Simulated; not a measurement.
# Layer-resolved density of states of two layers of Ga₂Se₂

The density of states of two layers of Ga₂Se₂, projected onto the atoms of each layer (r²SCAN-D4, 18 × 18 k-points in the plane). Symbols along the top name the layers, the dashed line is the valence edge. The brightest or darkest 1 % of values share one colour.

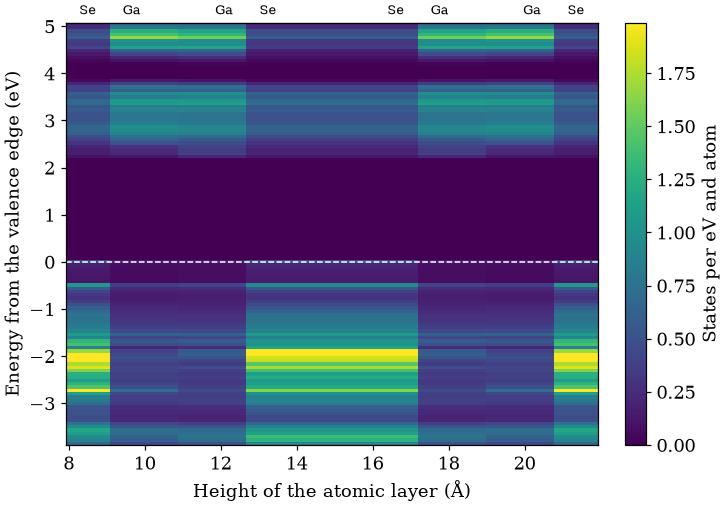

On this mesh of k-points the gap is 2.09 eV, and no layer has states in it. In the top 1 eV of the valence band the Se layers at 8.5, 13.2, 16.6 and 21.4 Å have the most states per atom (0.35 per eV), in the lowest 1 eV of the conduction band the Ga layers at 9.7, 12.1, 17.8 and 20.2 Å (0.54). The sheet is a model: the run doesn't tell whether it can be made.

Values given without a source come from calculations.

Run time: 1.8 min on 4 threads of Arm Neoverse V1, shared host (SCF and DOS, r2SCAN-D4, GaSe, 8 atoms, k-mesh 18×18×1, cutoff 500 eV).
